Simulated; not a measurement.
# Simulated STM of Rh(110)-(2x1)-Pb surface alloy, part 2 of 3

Wanted: filled- and empty-state images of Rh(110)-(2x1)-Pb surface alloy.

Plane-wave DFT, PBE, built-in PAW (the session's first sound run).

So far, work function, upper face (eV): step 2 (relaxing the slab) 4.11.

**3. Images and spectra**

This step: plane-wave DFT, PBE, built-in PAW; Tersoff-Hamann images.

In the Tersoff-Hamann model the current follows the density of the states between the Fermi level and the bias, at the tip's place. That density is a faint tail, so the mesh is dense, empty bands are added and converged tightly, and narrow windows give the spectrum.

Input file input.yaml:

```yaml
crystal:
  lattice:
    - [3.8, 0.0, 0.0]
    - [0.0, 5.374011537, 0.0]
    - [0.0, 0.0, 22.738011537]
  atoms:
    - { symbol: Rh, position: [0.0, 0.0, 0.3738233656] }
    - { symbol: Rh, position: [0.0, 0.5, 0.3738233656] }
    - { symbol: Rh, position: [0.5, 0.25, 0.4329095738] }
    - { symbol: Rh, position: [0.5, 0.75, 0.4329095738] }
    - { symbol: Rh, position: [0.0, 0.0, 0.490626598] }
    - { symbol: Rh, position: [0.0, 0.5, 0.491735608] }
    - { symbol: Rh, position: [0.5, 0.2469208248, 0.5525428137] }
    - { symbol: Rh, position: [0.5, 0.7530791752, 0.5525428137] }
    - { symbol: Rh, position: [0.0, 0.0, 0.60919691] }
    - { symbol: Pb, position: [0.0, 0.5, 0.6322253086] }
kpoints:
  mp_grid: { grid: [16, 12, 1] }
hamiltonian:
  xc: pbe
scf:
  occupations: { method: fermi_dirac, width: 0.05 }
  convergence: { dr2_threshold: 1.0e-09 }
  n_extra_bands: 22
efield:
  axis: 3
  dipole_correction: true
  ramp_position: 0.97
  ramp_width: 0.06
output:
  band_densities:
    - { e_range: [-0.3, 0] }
    - { e_range: [-1.0, 0] }
    - { e_range: [-2.0, 0] }
    - { e_range: [0, 0.3] }
    - { e_range: [0, 1.0] }
    - { e_range: [0, 2.0] }
    - { e_range: [-2.0, -1.8] }
    - { e_range: [-1.8, -1.6] }
    - { e_range: [-1.6, -1.4] }
    - { e_range: [-1.4, -1.2] }
    - { e_range: [-1.2, -1.0] }
    - { e_range: [-1.0, -0.8] }
    - { e_range: [-0.8, -0.6] }
    - { e_range: [-0.6, -0.4] }
    - { e_range: [-0.4, -0.2] }
    - { e_range: [-0.2, 0.0] }
    - { e_range: [0.0, 0.2] }
    - { e_range: [0.2, 0.4] }
    - { e_range: [0.4, 0.6] }
    - { e_range: [0.6, 0.8] }
    - { e_range: [0.8, 1.0] }
    - { e_range: [1.0, 1.2] }
    - { e_range: [1.2, 1.4] }
    - { e_range: [1.4, 1.6] }
    - { e_range: [1.6, 1.8] }
    - { e_range: [1.8, 2.0] }
  band_residual_tolerance: 0.0001
  dos: { projected: true, e_range: [-5, 4] }
  write_potential: true
  write_density: true
  volumetric_format: npy
```

Run with:

```
$ dft run input.yaml --threads 4 --pin off --max-ram 6144MiB --backend cpu --events-out ev --progress --plain --runs-dir out
```

Numbers of over 12 decimals in the logs are rounded to 6 here.

The log of the run:

```text
[...]
Crystal: 10 atoms, lattice volume = 464.338 Å³
Basis set: ecut = 420 eV, 9031 PW (Γ)
Bands: 106, of which v1, the nominal top of the filled ones, is band 84 counted from 1 (83 counted from 0)
Symmetry: 4 space group operations
[...]
k-points: 63 of 192
[...]
SCF iter   1: F=—  HF=-69527.895804 eV  |F-HF|=—  |Δ(HF+E_count)|=         —  Δρ=9.72e-3  dr2=2.57e0  ethr=1.77e-3  p=0.085 e·Å  D=3.32e-2 V/Å  ΔV_dip=-0.75 eV  dr2_dipole=7.62e-1  V_vac-E_F(+/−)=3.71/4.46 eV  ⟨swp⟩=8.6  Hψ=31688  notcnv=0  defer=194
[...]
SCF iter  12: F=-69527.842440 eV  HF=-69527.842440 eV  |F-HF|=3.64e-10  |Δ(HF+E_count)|=   4.90e-9  Δρ=2.24e-7  dr2=5.18e-10  ethr=1.00e-12  p=0.061 e·Å  D=2.37e-2 V/Å  ΔV_dip=-0.54 eV  dr2_dipole=4.84e-11  V_vac-E_F(+/−)=4.11/4.65 eV  ⟨swp⟩=18.2  Hψ=28931  notcnv=0
SCF 1 converged in 12 iterations: F = -69527.842440 eV  dr2 = 5.18e-10
[...]
SCF converged after 12 iterations
Free energy (F): -69527.842440 eV
[...]
Internal energy: -69527.680043 eV  (E = F + TS)
E sigma→0 (E₀):  -69527.761242 eV
Entropy (-TS):   -0.162396 eV (-16.240 meV/atom)
Fermi energy:    3.685075 eV
Dipole field:    D = 0.023710 V/Å  (p = 0.060841 e·Å, saw-weighted, corrected)
Work function:   Φ+ = 4.1114 eV   Φ− = 4.6505 eV
[...]
--- Band table (eV; the first three rows and the last of 63) ---
  k-point 0: bands = [... 80 lower, 3.6914, 3.6992, 3.7051, 3.9242, 3.9575, 4.0760, 4.3327, 4.4648, ... 18 higher]
  k-point 1: bands = [... 80 lower, 3.6475, 3.6808, 3.7689, 3.9204, 3.9745, 4.0149, 4.3302, 4.4264, ... 18 higher]
  k-point 2: bands = [... 80 lower, 3.5956, 3.6963, 3.7921, 3.8072, 3.9273, 4.0636, 4.2209, 4.4183, ... 18 higher]
  k-point 62: bands = [... 80 lower, 2.9657, 3.0789, 3.3959, 3.3993, 3.5018, 3.5835, 3.8233, 4.4872, ... 18 higher]
--- Band densities, each state counted as filled ---
  window                                       electrons  max residual (eV)  cut levels
  e_range: [-0.3, 0]                            5.770833             5.5e-6           0
  e_range: [-1, 0]                             16.635417             5.5e-6           0
  e_range: [-2, 0]                             31.572917             5.5e-6           0
  e_range: [0, 0.3]                             5.125000             2.3e-5           0
  e_range: [0, 1]                              13.250000             4.4e-5           0
  e_range: [0, 2]                              17.145833             5.0e-5           0
  e_range: [-2, -1.8]                           2.989583             2.8e-6           0
  e_range: [-1.8, -1.6]                         3.031250             2.7e-6           0
  e_range: [-1.6, -1.4]                         3.458333             2.8e-6           0
  e_range: [-1.4, -1.2]                         2.812500             2.7e-6           0
  e_range: [-1.2, -1]                           2.645833             2.8e-6           0
  e_range: [-1, -0.8]                           3.375000             2.7e-6           0
  e_range: [-0.8, -0.6]                         2.697917             2.5e-6           0
  e_range: [-0.6, -0.4]                         3.166667             2.7e-6           0
  e_range: [-0.4, -0.2]                         3.270833             2.7e-6           0
  e_range: [-0.2, 0]                            4.125000             5.5e-6           0
  e_range: [0, 0.2]                             3.843750             2.3e-5           0
  e_range: [0.2, 0.4]                           2.843750             1.6e-5           0
  e_range: [0.4, 0.6]                           2.593750             4.4e-5           0
  e_range: [0.6, 0.8]                           2.427083             3.5e-5           0
  e_range: [0.8, 1]                             1.541667             3.8e-5           0
  e_range: [1, 1.2]                             0.781250             5.0e-5           0
  e_range: [1.2, 1.4]                           0.822917             4.4e-5           0
  e_range: [1.4, 1.6]                           0.666667             3.0e-5           0
  e_range: [1.6, 1.8]                           0.916667             3.0e-5           0
  e_range: [1.8, 2]                             0.708333             4.7e-5           0
```

The job ended after 2.1 min (4 threads of Arm Neoverse V2, shared host; peak memory 3.4 GiB).

Numbers from this step:

* energy at zero smearing: -69527.7612 eV
* work function, upper face: 4.111 eV
* work function, lower face: 4.650 eV
* dipole along the normal: 0.06084 e·Å
* decay constant at -0.3 V: 1.088 Å⁻¹
* decay constant at -1 V: 1.145 Å⁻¹
* decay constant at -2 V: 1.183 Å⁻¹
* decay constant at +0.3 V: 1.095 Å⁻¹
* decay constant at +1 V: 1.075 Å⁻¹
* decay constant at +2 V: 0.8981 Å⁻¹
* step between the vacuum levels: -0.5391 eV

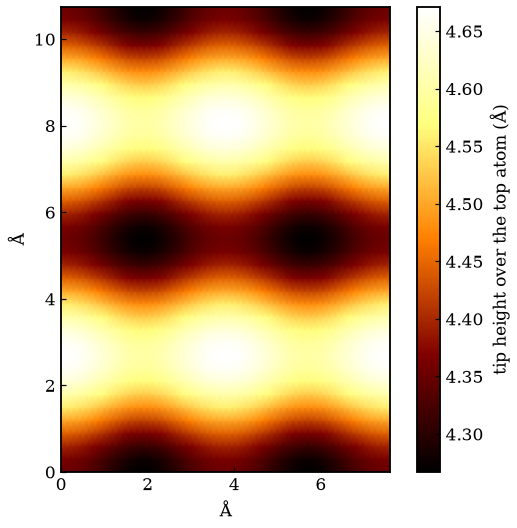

Tip height over the top atom over a1 and a2. Constant current at the density 8.036e-05 e/Å^3, sample bias +2 V. The cell is repeated, with its origin at the lower left corner.

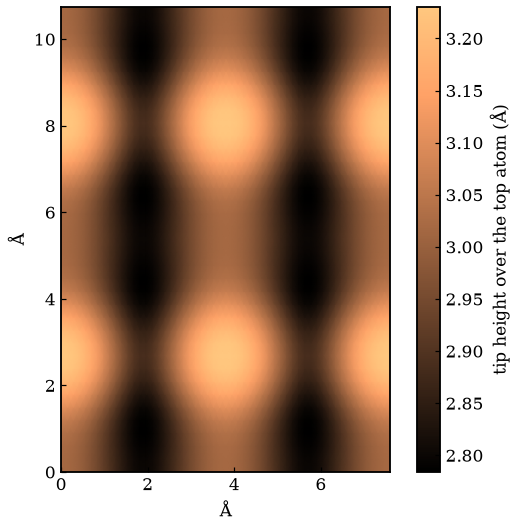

Tip height over the top atom over a1 and a2. Constant current at the density 1.980e-04 e/Å^3, sample bias -1 V. The cell is repeated, with its origin at the lower left corner.

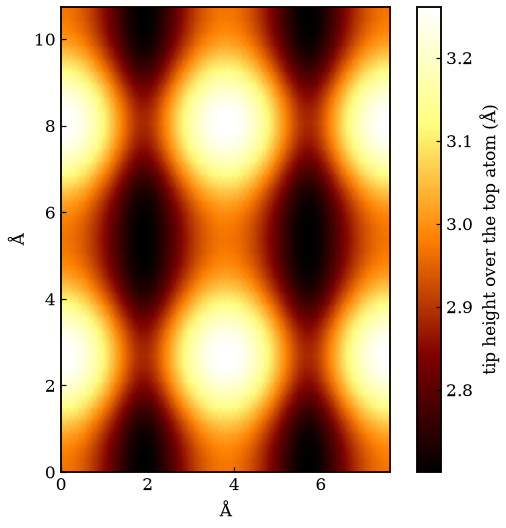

Tip height over the top atom over a1 and a2. Constant current at the density 3.681e-04 e/Å^3, sample bias -2 V. The cell is repeated, with its origin at the lower left corner.

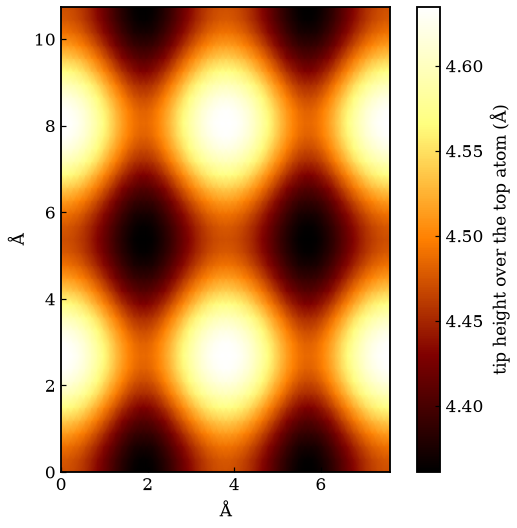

Tip height over the top atom over a1 and a2. Constant current at the density 1.074e-05 e/Å^3, sample bias -2 V. The cell is repeated, with its origin at the lower left corner.

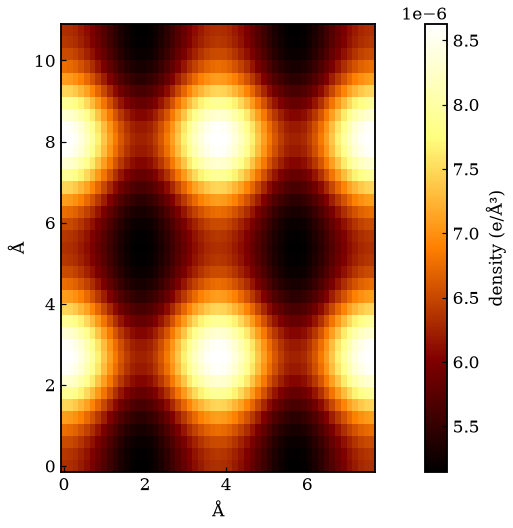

Density over a1 and a2. Constant height 4.5 Å over the top atom, sample bias -1 V. The cell is repeated, with its origin at the lower left corner.

Local density of states 4 A over the top atom against energy, zero at the Fermi level; values in e/(Å³ eV):

| energy (eV) | mean over the cell | over Pb (atom 10) | over Rh (atom 9) |
| --- | --- | --- | --- |
| -1.90 | 8.1e-6 | 1.7e-5 | 4.8e-6 |
| -1.70 | 2.0e-5 | 3.3e-5 | 1.7e-5 |
| -1.50 | 2.2e-5 | 3.5e-5 | 2.0e-5 |
| -1.30 | 1.2e-5 | 2.3e-5 | 1.0e-5 |
| -1.10 | 1.1e-5 | 1.8e-5 | 1.1e-5 |
| -0.90 | 2.1e-5 | 2.2e-5 | 3.0e-5 |
| -0.70 | 1.6e-5 | 2.0e-5 | 1.8e-5 |
| -0.50 | 1.3e-5 | 1.8e-5 | 1.4e-5 |
| -0.30 | 2.0e-5 | 3.1e-5 | 1.6e-5 |
| -0.10 | 3.4e-5 | 5.7e-5 | 2.3e-5 |
| 0.10 | 4.0e-5 | 7.3e-5 | 2.6e-5 |
| 0.30 | 2.0e-5 | 2.0e-5 | 2.8e-5 |
| 0.50 | 2.7e-5 | 4.2e-5 | 2.4e-5 |
| 0.70 | 2.3e-5 | 2.9e-5 | 2.5e-5 |
| 0.90 | 4.3e-5 | 3.3e-5 | 5.9e-5 |
| 1.10 | 4.7e-5 | 6.5e-5 | 4.7e-5 |
| 1.30 | 1.9e-4 | 3.2e-4 | 1.2e-4 |
| 1.50 | 1.2e-4 | 1.9e-4 | 8.2e-5 |
| 1.70 | 2.8e-4 | 4.3e-4 | 1.8e-4 |
| 1.90 | 2.0e-4 | 2.9e-4 | 1.5e-4 |

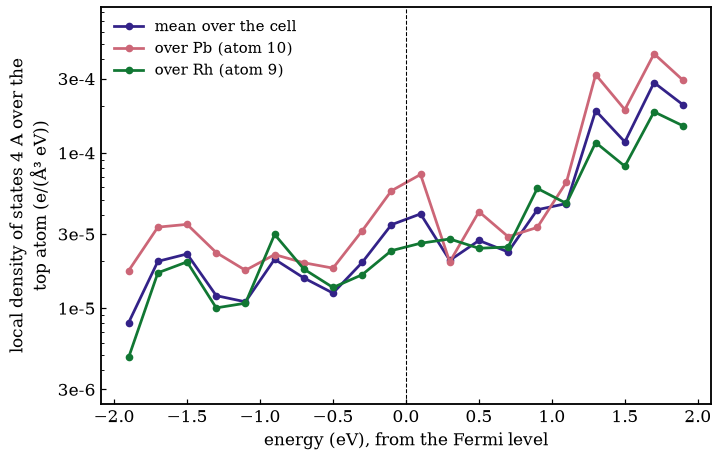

Local density of states 4 A over the top atom against energy.

States from 0 to 1 eV. The planar mean of the window's density by height over the top atom:

| height over the top atom (Å) | planar mean of the window's density (e/Å³) |
| --- | --- |
| 1.50 | 0.00500 |
| 1.75 | 0.00316 |
| 2.00 | 0.00196 |
| 2.25 | 0.00119 |
| 2.50 | 7.2e-4 |
| 2.75 | 4.3e-4 |
| 3.00 | 2.6e-4 |
| 3.25 | 1.5e-4 |
| 3.50 | 9.0e-5 |
| 3.75 | 5.3e-5 |
| 4.00 | 3.1e-5 |
| 4.25 | 1.8e-5 |
| 4.50 | 1.0e-5 |
| 4.75 | 6.0e-6 |
| 5.00 | 3.5e-6 |
| 5.25 | 2.0e-6 |
| 5.50 | 1.2e-6 |
| 5.75 | 6.8e-7 |
| 6.00 | 3.9e-7 |
| 6.25 | 2.3e-7 |
| 6.50 | 1.3e-7 |
| 6.75 | 7.9e-8 |

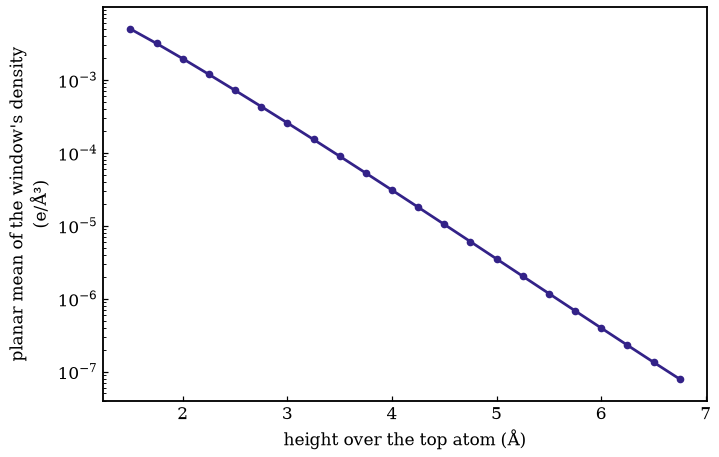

Planar mean of the window's density, plotted against height over the top atom.

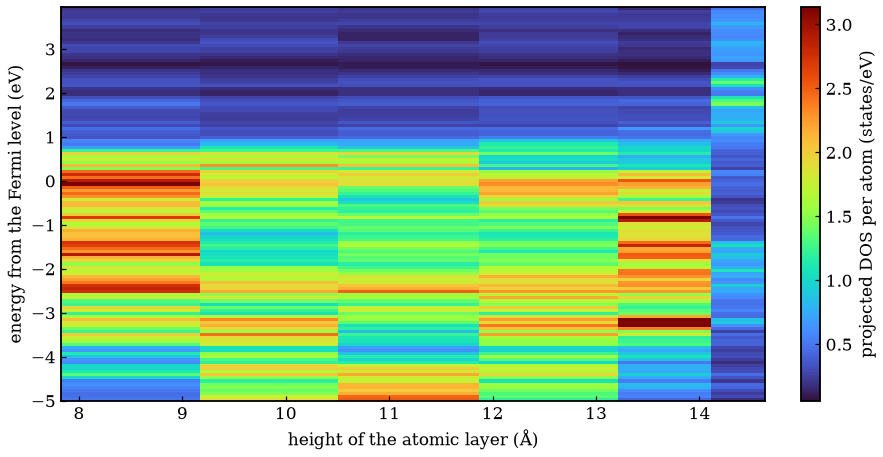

Projected DOS per atom over height of the atomic layer and energy from the Fermi level. Layers: Rh2 Rh2 Rh2 Rh2 Rh Pb from below.

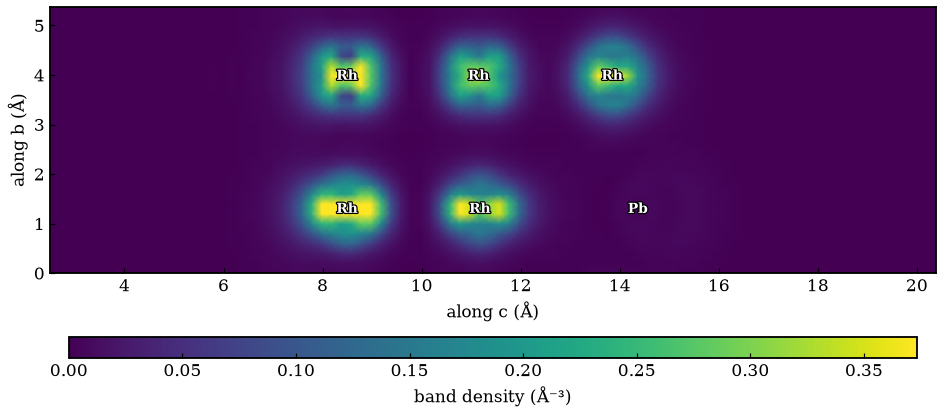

Band density in the cb plane at fractional x = 0.000, with atoms of Rh and Pb within 0.2 Å of it. The map starts off the cell's origin, so that atoms lie inside it. The far vacuum is left out of the map.

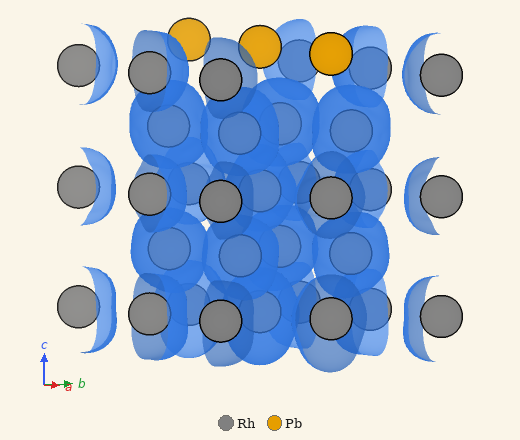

Surface of band density = 0.054 Å⁻³, which holds about 70 % of the integral of its size. 2×1×1 cells are drawn.

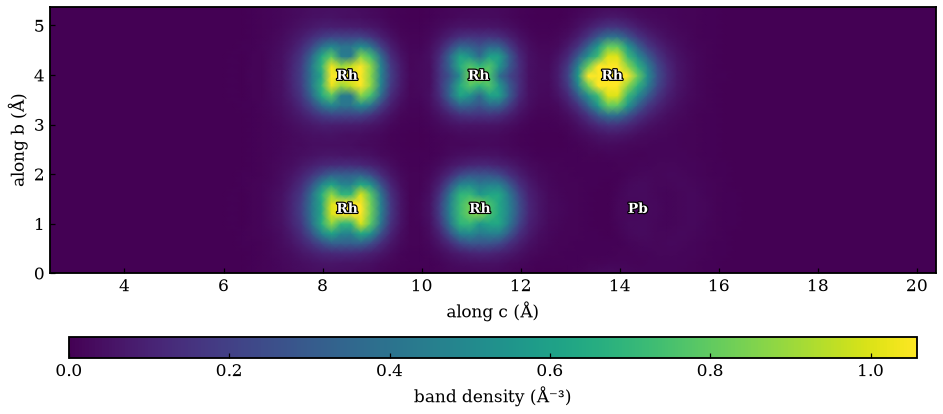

Band density in the cb plane at fractional x = 0.000, with atoms of Rh and Pb within 0.2 Å of it. The map starts off the cell's origin, so that atoms lie inside it. The far vacuum is left out of the map.

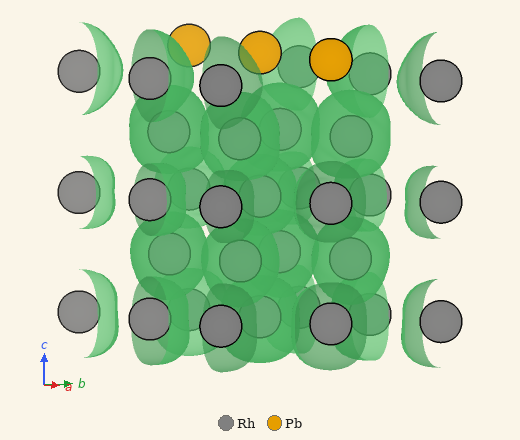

Surface of band density = 0.14 Å⁻³, which holds about 70 % of the integral of its size. 2×1×1 cells are drawn.

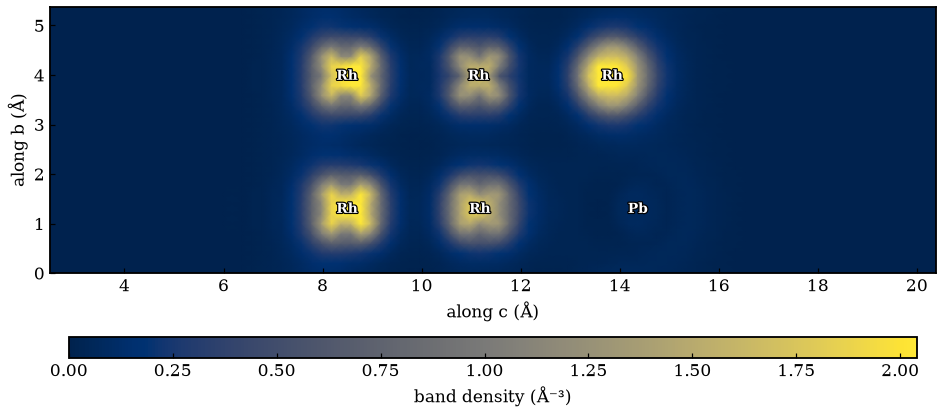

Band density in the cb plane at fractional x = 0.000, with atoms of Rh and Pb within 0.2 Å of it. The map starts off the cell's origin, so that atoms lie inside it. The far vacuum is left out of the map.

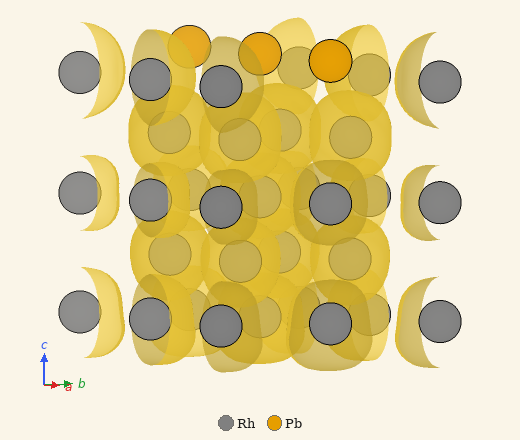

Surface of band density = 0.21 Å⁻³, which holds about 70 % of the integral of its size. 2×1×1 cells are drawn.

By hand: a state at energy E under a flat barrier decays with κ = 0.512 √(barrier in eV) Å⁻¹. For the window at +0.3 V the mean barrier is 4.11 − (+0.15) = 3.96 eV, so κ = 1.02 Å⁻¹ for states at the zone centre; the fit gives 1.09 Å⁻¹. It is larger, as for states with momentum along the surface, which decay faster.

Over the biases and setpoints the corrugation runs from 0.13 to 0.77 Å.

(Continued in part 3 of 3.)

[Logs are printed without paths, hosts, clocks, repeated set-up lines and the standing remarks that a program may print on its own settings, such as how far it seeks lower states.]

[Hosts, paths, dates, database ids (printed as entryN), source tags and the programs' standing remarks are cut or masked in the printed files.]
